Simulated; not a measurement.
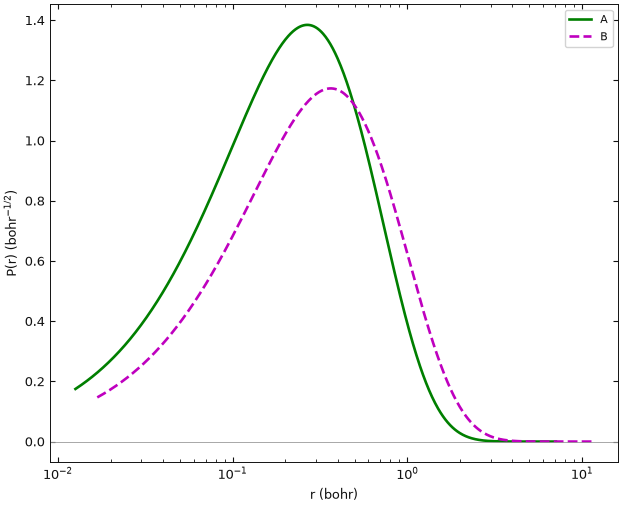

Two nuclei with the same 2 electrons, 1s2, were computed: Be²⁺; Li⁺. Computed with the in-house radial solver: scalar-relativistic Kohn-Sham, LDA (Slater exchange, Perdew-Wang correlation), spin-polarised, spherical densities, finite nucleus.

The plot shows P(r) = r R(r) of the 1s down orbital in both runs (large components where relativistic).

> Assign A and B.

A is Be²⁺ (⟨r⟩ = 0.421 bohr, eigenvalue −130.8 eV); B is Li⁺ (⟨r⟩ = 0.585 bohr, eigenvalue −59.6 eV). The larger nuclear charge pulls the orbital in.

Two timed runs behind this took 0.33 s of wall time each, on one thread (processor not recorded).
